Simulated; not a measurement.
## AsP (puckered monolayer): band edges against the vacuum level

Wanted: ionisation potential and electron affinity of AsP (puckered monolayer) from density functionals and G0W0.

Program: an electronic-structure code. Level of theory: density functionals and G0W0, plane waves, PAW, Coulomb interaction cut off across the vacuum. Results are calculated unless marked as measured.

## 1. Starting point

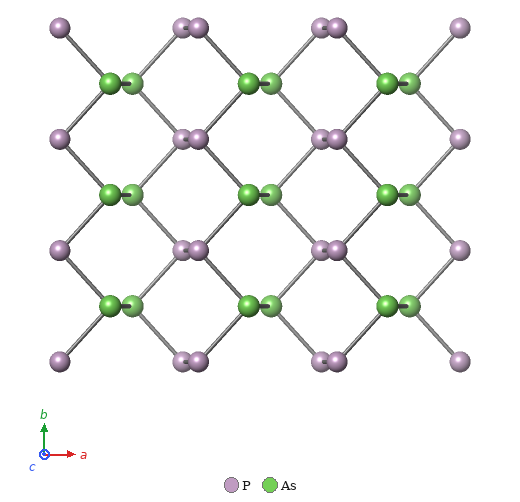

The starting structure, seen from above (phosphorus pink, arsenic green). 3×3×1 cells are drawn. Some periodic images of atoms are drawn too.

The cell holds 4 atoms: 2 P and 2 As. Cell: a = 4.368 Å, b = 3.507 Å, c = 28.000 Å, α = 90.0°, β = 90.0°, γ = 90.0°. Vacuum lies along c.

The structure was relaxed with PBEsol. The runs that relaxed it are not among those shown. The Coulomb interaction is cut off across the vacuum.

## 2. PBEsol, 4×6×1 mesh

Levels along a band path, at the cheap level, show where the edges lie and whether the meshes to come will hold them.

This step: DFT, PBEsol, plane waves, PAW; PAW set soft_1.

Contents of input.yaml:

```yaml
crystal:
  lattice:
    - [4.3684249849, 0.0, 0.0]
    - [0.0, 3.5070573248, 0.0]
    - [0.0, 0.0, 28.0]
  atoms:
    - { symbol: P, position: [0.0561186001, 0.0, 0.5382768935] }
    - { symbol: As, position: [0.4195760041, 0.5, 0.5427027093] }
    - { symbol: As, position: [0.5804239959, 0.5, 0.4572972907] }
    - { symbol: P, position: [0.9438813999, 0.0, 0.4617231065] }
  periodic: [true, true, false]
kpoints:
  mp_grid: { grid: [4, 6, 1] }
  band_path:
    path: [[0, 0, 0], [0.5, 0, 0], [0.5, 0.5, 0], [0, 0.5, 0], [0, 0, 0]]
    npoints: 10
hamiltonian:
  xc: pbesol
  pseudopotentials: { kind: paw, paw: { folder: soft_1 }, xc_functional: pbe }
scf:
  occupations: { method: fermi_dirac, width: 0.02 }
  n_extra_bands: 5
output:
  eigenvalues: true
  write_density: true
  write_potential: true
  elf: true
  volumetric_format: npy
```

Run with:

```console
dft run input.yaml --threads 4 --pin off --max-ram 17510MiB --backend cpu --events-out ev --progress --plain --runs-dir out
```

Numbers of over 12 decimals in the logs are rounded to 6 here.

What it wrote:

```text
scf.n_extra_bands = 5 over 20 filled bands (N_el = 40.0): the run solves 25 bands
Engine: dft, aarch64-unknown-linux-gnu
Pseudopotentials: kind: paw
Pseudopotential: P, paw, valence charge 5, recommended cutoff 420 eV (normal), soft_1/P.paw
Pseudopotential: As, paw, valence charge 15, recommended cutoff 420 eV (normal), soft_1/As.paw
Functional definition: PBEsol
  exchange = pbesol_x
  correlation = pbesol_c
Crystal: 4 atoms, lattice volume = 428.969 Å³
Basis set: ecut = 420 eV, 8397 PW (Γ)
Bands: 25, of which v1, the nominal top of the filled ones, is band 20 counted from 1 (19 counted from 0)
Symmetry: 4 space group operations
Space group: P2/m (ITA 10), of the structure as read, at distance tolerance 7.5e-5 Å
k-points: 12 of 24
Non-local potential: P, projectors of the file, l = 0: 2, l = 1: 2, l = 2: 1
Non-local potential: As, projectors of the file, l = 0: 2, l = 1: 2, l = 2: 3, l = 3: 1
PAW form: soft (Blöchl's): semilocal exchange-correlation on the pseudo side does not see the compensation charge
PAW frozen core: P, regenerated for the run's functional, and the local potential with it (the file was generated under x = pbe(κ = 0.804, μ = 0.219515), c = pbe(β = 0.066725))
PAW frozen core: As, regenerated for the run's functional, and the local potential with it (the file was generated under x = pbe(κ = 0.804, μ = 0.219515), c = pbe(β = 0.066725))
PAW one-centre angular grid: P, 110 points (default); XC on 64 Gauss nodes
PAW one-centre angular grid: As, 590 points (default); XC on 64 Gauss nodes
Initial density: superposition of atomic densities (neutral atoms: chi_scale 0, normalization atom)
Initial wavefunctions: pseudopotential atomic-orbital guess
Functional: x = pbesol(κ = 0.804, μ = 0.123457), c = pbesol(β = 0.046)
iter 1 solved again at ethr=2.11e-3 eV; its pass at ethr=3.10e-3 eV (dr2=8.43e-1 eV) is discarded
SCF iter   1: F=—  HF=-11105.913984 eV  |F-HF|=—  |Δ(HF+E_count)|=         —  Δρ=1.48e-2  dr2=8.42e-1  ethr=2.11e-3  ⟨swp⟩=1.2  Hψ=2777  notcnv=0
preconditioner: auto → Resta (q_TF=auto, 1.837 Å⁻¹)  ε∞=1.8  [insulator: Δε(μ)=0.890 eV  Ē_g=9.015 eV  σ=0.020 eV  W_gap=1.00  n_scr=44 (ndim 8)  ℏωp=8.0 eV  f_vac=0.755  D(μ)=0.00/eV (n_scr^D=0)  ε∞_Penn≈1.8  vacuum switching on, ρ_ref=5.9e-3 e/Å³]
SCF iter   2: F=—  HF=-11105.727053 eV  |F-HF|=—  |Δ(HF+E_count)|=   1.87e-1  Δρ=7.38e-3  dr2=1.65e-1  ethr=2.10e-3  ⟨swp⟩=3.1  Hψ=518  notcnv=0
SCF iter   3: F=—  HF=-11105.697297 eV  |F-HF|=—  |Δ(HF+E_count)|=   2.98e-2  Δρ=2.13e-3  dr2=3.53e-2  ethr=4.12e-4  ⟨swp⟩=3.3  Hψ=582  notcnv=0  defer=4
SCF iter   4: F=—  HF=-11105.689217 eV  |F-HF|=—  |Δ(HF+E_count)|=   8.08e-3  Δρ=3.79e-4  dr2=4.54e-4  ethr=8.82e-5  ⟨swp⟩=3.8  Hψ=564  notcnv=0  defer=5
SCF iter   5: F=—  HF=-11105.689655 eV  |F-HF|=—  |Δ(HF+E_count)|=   4.39e-4  Δρ=8.74e-5  dr2=6.85e-5  ethr=1.13e-6  ⟨swp⟩=3.3  Hψ=715  notcnv=0  defer=6
SCF iter   6: F=—  HF=-11105.689674 eV  |F-HF|=—  |Δ(HF+E_count)|=   1.87e-5  Δρ=3.44e-5  dr2=1.19e-5  ethr=1.71e-7  ⟨swp⟩=2.8  Hψ=586  notcnv=0  defer=6
SCF iter   7: F=—  HF=-11105.689673 eV  |F-HF|=—  |Δ(HF+E_count)|=   9.27e-7  Δρ=1.17e-5  dr2=1.24e-6  ethr=2.98e-8  ⟨swp⟩=3.1  Hψ=486  notcnv=0  defer=6
SCF iter   8: F=—  HF=-11105.689673 eV  |F-HF|=—  |Δ(HF+E_count)|=   1.90e-7  Δρ=2.90e-6  dr2=1.02e-7  ethr=3.11e-9  ⟨swp⟩=2.6  Hψ=551  notcnv=0  defer=6
SCF iter   9: F=-11105.689673 eV  HF=-11105.689673 eV  |F-HF|=1.97e-9  |Δ(HF+E_count)|=   4.23e-9  Δρ=5.96e-7  dr2=2.85e-9  ethr=2.50e-10  ⟨swp⟩=10.2  Hψ=1043  notcnv=0
SCF 1 converged in 9 iterations: F = -11105.689673 eV  dr2 = 2.85e-9
[...]
NSCF: frozen V_eff on 41 k-points
WARN: The output density's exchange-correlation potential varies sharply where the density is thin. Do not read a vacuum level from v_tot or v_xc, or from such a field of the output density. On a cell that repeats whose density bears no net charge and no dipole along the vacuum's axis use v_es (v_loc + v_h of the components); under efield.dipole_correction with no amplitude use v_es + v_field, which holds any externa [...]
SCF converged after 9 iterations
Free energy (F): -11105.689673 eV
Harris-Foulkes:  -11105.689673 eV  (|F-HF|=1.97e-9)
Internal energy: -11105.689673 eV  (E = F + TS)
E sigma→0 (E₀):  -11105.689673 eV
Fermi energy:    -4.346584 eV
--- Per-component energies (eV) ---
  E_band       = -1021.642122
  E_kinetic    = 329.121403
  E_local      = -57041.170731  (includes V_loc(G=0)·N_el)
  E_nonlocal   = -717.524116
  E_hartree    = 28458.694730
  E_xc         = -282.445209
  E_vxc        = -267.020792  (∫ρ·V_xc dr)
  E_paw        = -5028.892285  (= ΣΔE_a)
  E_vpaw       = -242.431275  (= ΣTr[D̂ρ^β])
  E_aug_tail   = -0.000013  (compensation charges beyond the density's cutoff)
  E_ewald      = 23174.501495
  E_core_change = 2.025053  (= ΣΔE_core)
  E_smearing   = -0.000000  (= −TS)
  E_closure    = -0.000000  (closes the sum)
  Σ components = -11105.689673   (vs F -11105.689673, Δ=0.00e0)
--- Band table (eV; the first three rows and the last of 12) ---
  k-point 0: bands = [... 16 lower, -7.9925, -6.5487, -6.1394, -4.6804, -4.0128, -2.9903, -2.0335, -1.2113, ... 1 higher]
  k-point 1: bands = [... 16 lower, -8.7569, -6.8574, -6.3666, -4.9538, -3.7211, -2.5492, -1.2230 (-1.2230°), -1.0582, ... 1 higher]
  k-point 2: bands = [... 16 lower, -8.0338, -6.9527, -6.4252, -5.6637, -3.7714, -2.9299, -2.6789, -2.0514, ... 1 higher]
  k-point 11: bands = [... 16 lower, -9.3763, -8.9957, -6.3300, -6.1176, -2.3327, -1.8903, -0.0436, 0.0505, ... 1 higher]
  ° read free of the cell's end (the report's vacuum.weakly_bound_levels)
```

The job ended after 5.7 s (4 threads of Arm Neoverse V1, shared host; peak memory 0.74 GiB; 21 s of CPU time).

This step gave:

* filled bands: 20
* gap: 0.3987 eV
* valence top at: k = (0.350, 0.000, 0.000)
* conduction bottom at: Γ
* least direct gap: 0.6676 eV
* cell height: 28 Å
* thickness between outer atoms: 2.391 Å
* ionisation potential (top face): 4.411 eV
* electron affinity (top face): 4.013 eV

The gap is indirect, with the least direct gap 0.27 eV higher.

The planar mean of the electrostatic potential energy by height above the sheet's middle:

```csv
height above the sheet's middle (Å),planar mean of the electrostatic potential energy (eV)
-5,-6.5e-4
-4,-0.0123
-3,-0.241
-2,-4.93
-1,-13.0
0,-4.18
1,-13.0
2,-4.93
3,-0.241
4,-0.0123
5,-6.5e-4
```

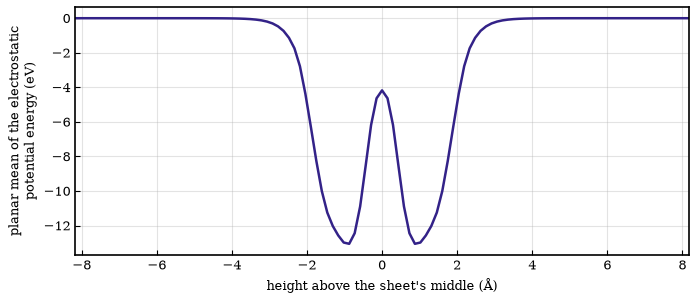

Planar mean of the electrostatic potential energy, plotted against height above the sheet's middle.

## 3. r2SCAN, 6×8×1 mesh

The meta-GGA depends on the orbitals through the kinetic-energy density, which usually opens the gap somewhat.

This step: DFT, r2SCAN, plane waves, PAW; PAW set soft_1.

input.yaml, the sections that differ from step 2:

```yaml
kpoints:
  mp_grid: { grid: [6, 8, 1] }
  band_path:
    path:
      - [0.0, 0.0, 0.0]
      - [0.5, 0.0, 0.0]
      - [0.5, 0.5, 0.0]
      - [0.0, 0.5, 0.0]
      - [0.35, 0.0, 0.0]
    npoints: 1
hamiltonian:
  xc: r2scan
  pseudopotentials: { kind: paw, paw: { folder: soft_1 } }
scf:
  occupations: { method: fixed }
  n_extra_bands: 5
# crystal, output: as in step 2
```

What it wrote:

```text
[...]
Crystal: 4 atoms, lattice volume = 428.969 Å³
Basis set: ecut = 500 eV, 10869 PW (Γ), exchange–correlation on 128×108×864 points (64 copies of the dense FFT grid, shifted against one another)
Bands: 25, of which v1, the nominal top of the filled ones, is band 20 counted from 1 (19 counted from 0)
Symmetry: 4 space group operations
[...]
k-points: 20 of 48
[...]
SCF iter   8: F=-11247.171161 eV  HF=-11247.171161 eV  |F-HF|=2.67e-8  |Δ(HF+E_count)|=   4.83e-7  Δρ=1.53e-6  dr2=1.62e-8  dr2_τ=3.40e-10  ethr=2.50e-10  ⟨swp⟩=19.5  Hψ=3058  notcnv=0
SCF 1 converged in 8 iterations: F = -11247.171161 eV  dr2 = 1.62e-8
[...]
NSCF: frozen V_eff on 5 k-points
[...]
SCF converged after 8 iterations
Free energy (F): -11247.171161 eV
[...]
Internal energy: -11247.171161 eV  (E = F + TS)
E sigma→0 (E₀):  -11247.171161 eV
Fermi energy:    -4.615220 eV
[...]
--- Band table (eV; the first three rows and the last of 20) ---
  k-point 0: bands = [... 16 lower, -8.3246, -6.7392, -6.3943, -4.8460, -3.9668, -2.7555, -1.8730 (-1.8730°), -1.1552, ... 1 higher]
  k-point 1: bands = [... 16 lower, -8.8447, -6.9249, -6.6342, -4.9994, -3.7948, -2.0656, -1.4537 (-1.4537°), -1.1210, ... 1 higher]
  k-point 2: bands = [... 16 lower, -8.7234, -7.2717, -6.4906, -5.4698, -3.2902, -3.2132, -1.6530, -0.9142, ... 1 higher]
  k-point 19: bands = [... 16 lower, -9.7136, -9.3030, -6.5543, -6.3625, -2.2199, -1.6962, 0.1662, 0.2209, ... 1 higher]
  ° read free of the cell's end (the report's vacuum.weakly_bound_levels)
```

It took 13 s on 4 threads; peak memory 1.5 GiB.

Numbers from this step:

* gap: 0.6085 eV
* valence top at: k = (0.350, 0.000, 0.000)
* conduction bottom at: Γ
* least direct gap: 0.8792 eV
* cell height: 28 Å
* thickness between outer atoms: 2.391 Å
* ionisation potential (top face): 4.575 eV
* electron affinity (top face): 3.967 eV

The gap stands +0.21 eV against PBEsol.

## 4. HSE06, 4×4×1 mesh

HSE06 mixes in a quarter of exact exchange at short range. Exchange couples all pairs of k points, which makes a full band path dear, so levels are read on the mesh and at chosen points.

This step: DFT, HSE06, plane waves, PAW; PAW set soft_1.

input.yaml: that of step 3 with these lines changed.

```diff
@@ -12,3 +12,3 @@
 kpoints:
-  mp_grid: { grid: [6, 8, 1] }
+  mp_grid: { grid: [4, 4, 1] }
   band_path:
@@ -22,3 +22,3 @@
 hamiltonian:
-  xc: r2scan
+  xc: hse06
   pseudopotentials: { kind: paw, paw: { folder: soft_1 } }
@@ -27,2 +27,3 @@
   n_extra_bands: 5
+  convergence: { dr2_threshold: 1.0e-10 }
 output:
```

What it wrote:

```text
[...]
davidson cushion auto → on  (no smearing: the cushion is to keep the highest requested band from converging to the state above it; pin scf.eigensolver.cushion to override)
Crystal: 4 atoms, lattice volume = 428.969 Å³
Basis set: ecut = 420 eV, 8397 PW (Γ)
Bands: 25, of which v1, the nominal top of the filled ones, is band 20 counted from 1 (19 counted from 0)
Symmetry: 4 space group operations
[...]
k-points: 9 of 16
[...]
k-point 0: bands = [... 16 lower, -8.6567, -7.0564, -6.6258, -5.0620, -3.7334, -2.5799, -1.5230, -0.6675, ... 1 higher]
  k-point 1: bands = [... 16 lower, -9.1678, -7.5441, -6.7701, -5.7132, -3.0312, -3.0052, -1.3815, -0.5808, ... 1 higher]
  k-point 2: bands = [... 16 lower, -7.9791, -7.4669, -7.4367, -6.7692, -3.0424, -2.9130, -2.7768, -2.6212, ... 1 higher]
  k-point 8: bands = [... 16 lower, -10.1324, -9.6848, -6.9097, -6.6090, -1.9326, -1.4401, 0.5595, 0.6909, ... 1 higher]
  the weakly bound empty levels are not read free of the cell's end (exact_exchange)
[key lines of the parts left out:]
Free energy (F): -11226.490677 eV
Fermi energy:    -5.062017 eV
```

Wall time 98 s (4 threads); peak memory 6.5 GiB.

This step gave:

| Property | Result |
| --- | --- |
| gap | 0.9841 eV |
| valence top at | k = (0.350, 0.000, 0.000) |
| conduction bottom at | Γ |
| least direct gap | 1.329 eV |
| ionisation potential (top face) | 4.717 eV |
| electron affinity (top face) | 3.733 eV |

The gap stands +0.59 eV against PBEsol.

## 5. PBE0, 4×4×1 mesh

PBE0 differs from HSE06 by long-range exchange, so the pair shows what that tail is worth.

This step: DFT, PBE0, plane waves, PAW; PAW set soft_1.

input.yaml: that of step 4 with these lines changed.

```diff
@@ -22,3 +22,3 @@
 hamiltonian:
-  xc: hse06
+  xc: pbe0
   pseudopotentials: { kind: paw, paw: { folder: soft_1 } }
@@ -27,8 +27,3 @@
   n_extra_bands: 5
-  convergence: { dr2_threshold: 1.0e-10 }
 output:
   eigenvalues: true
-  write_density: true
-  write_potential: true
-  elf: true
-  volumetric_format: npy
```

What it wrote:

```text
[...]
Crystal: 4 atoms, lattice volume = 428.969 Å³
Basis set: ecut = 420 eV, 8397 PW (Γ)
Bands: 25, of which v1, the nominal top of the filled ones, is band 20 counted from 1 (19 counted from 0)
Symmetry: 4 space group operations
[...]
k-points: 9 of 16
[...]
SCF iter   6: F=-11223.372213 eV  HF=-11223.372235 eV  |F-HF|=2.18e-5  |Δ(HF+E_count)|=   6.44e-7  Δρ=4.41e-5  dr2=2.49e-5  ethr=1.86e-7  ⟨swp⟩=4.2  Hψ=682  notcnv=0  defer=1
[...]
k-point 0: bands = [... 16 lower, -9.0399, -7.4429, -6.9844, -5.4047, -3.3903, -2.2243, -1.1570, -0.2897, ... 1 higher]
  k-point 1: bands = [... 16 lower, -9.5690, -7.8970, -7.1320, -6.0664, -2.6786, -2.6708, -1.0229, -0.2019, ... 1 higher]
  k-point 2: bands = [... 16 lower, -8.3455, -7.8210, -7.8155, -7.1324, -2.7003, -2.5707, -2.4367, -2.2828, ... 1 higher]
  k-point 8: bands = [... 16 lower, -10.5359, -10.0868, -7.2910, -6.9745, -1.5760, -1.0784, 0.9437, 1.0847, ... 1 higher]
  the weakly bound empty levels are not read free of the cell's end (exact_exchange)
[key lines of the parts left out:]
Free energy (F): -11226.767430 eV
Fermi energy:    -5.404710 eV
```

It took 89 s on 4 threads; peak memory 6.5 GiB.

Numbers from this step:

| Quantity | Value |
| --- | --- |
| gap | 1.581 eV |
| valence top at | k = (0.350, 0.000, 0.000) |
| conduction bottom at | Γ |
| least direct gap | 2.014 eV |
| ionisation potential (top face) | 4.971 eV |
| electron affinity (top face) | 3.390 eV |

The gap stands +1.18 eV against PBEsol.

## 6. G0W0@PBEsol, 156 bands, 4×4×1 mesh

Now the one-shot GW correction: screening in the RPA, then the self-energy of the levels asked for. This step takes PAW set soft_1 files.

This step: G0W0 on PBEsol, plane waves, PAW; PAW set soft_1.

Contents of input.yaml:

```yaml
crystal:
  lattice:
    - [4.3684249849, 0.0, 0.0]
    - [0.0, 3.5070573248, 0.0]
    - [0.0, 0.0, 28.0]
  atoms:
    - { symbol: P, position: [0.0561186001, 0.0, 0.5382768935] }
    - { symbol: As, position: [0.4195760041, 0.5, 0.5427027093] }
    - { symbol: As, position: [0.5804239959, 0.5, 0.4572972907] }
    - { symbol: P, position: [0.9438813999, 0.0, 0.4617231065] }
  periodic: [true, true, false]
kpoints:
  mp_grid: { grid: [4, 4, 1] }
hamiltonian:
  xc: pbesol
  pseudopotentials: { kind: paw, paw: { folder: soft_1 }, xc_functional: pbe }
scf:
  occupations: { method: fixed }
gw:
  n_empty_bands: 136
  ecut_chi: 27.0
  qp_bands: [v2, c2]
  qp_kpoints: band_edges
  screening: { model: contour_deformation }
```

What it wrote:

```text
[...]
Crystal: 4 atoms, lattice volume = 428.969 Å³
Basis set: ecut = 420 eV, 8397 PW (Γ)
Bands: 24, of which v1, the nominal top of the filled ones, is band 20 counted from 1 (19 counted from 0)
Symmetry: 4 space group operations
[...]
k-points: 9 of 16
[...]
5    22     -2.4955    -8.5630    -3.0444   -12.8003  0.6737    -1.6779    -1.3026  root ?
     6    19     -5.5197   -15.4150     1.2427   -14.4530  0.6715    -5.2474    -5.2390  root
     6    20     -5.0850   -14.4213     0.9106   -13.7422  0.6765    -4.8593    -4.8535  root
     6    21     -3.0886   -10.2595    -2.5741   -14.0637  0.6737    -2.2317    -1.8585  root ?
     6    22     -2.6321   -10.2698    -2.7442   -14.2578  0.6705    -1.7422    -1.3882  root ?
[key lines of the parts left out:]
SCF converged after 8 iterations
Free energy (F): -11105.681198 eV
Fermi energy:    -4.678522 eV
```

The job ended after 29 s (4 threads; peak memory 1.1 GiB).

This step gave:

| Quantity | Value |
| --- | --- |
| bands summed | 156 |
| plane waves in the screening matrix | 139 |
| G0W0 gap on the mesh | 0.9956 eV |
| k of the valence top | 0, 0, 0 |
| k of the conduction bottom | 0, 0, 0 |
| starting gap on the mesh | 0.6688 eV |
| least direct G0W0 gap on the computed points | 0.9956 eV |

The gap on the mesh goes from 0.67 eV to 1.00 eV, a correction of +0.33 eV. The program marks an edge row as in doubt. Between the two edge states, bare exchange in place of the xc potential would open the gap by 4.94 eV, and correlation takes back 4.62 eV. The start differs from the 0.40 eV found before because this mesh misses an edge.

(Continued in part 2 of 2.)

[Paths, hosts, dates, memory and timing lines, banners, echoed tables and standing remarks are left out of the program output.]

[Logs are printed without paths, hosts, clocks, repeated set-up lines and the standing remarks that a program may print on its own settings, such as how far it seeks lower states.]

[Runs of the session that timed out or met a known fault of the program may be left out.]

[Cells called generated may have been cut or substituted from an entry of the Crystallography Open Database or the Materials Project.]

[Hosts, paths, dates, database ids (printed as entryN), source tags and the programs' standing remarks are cut or masked in the printed files.]
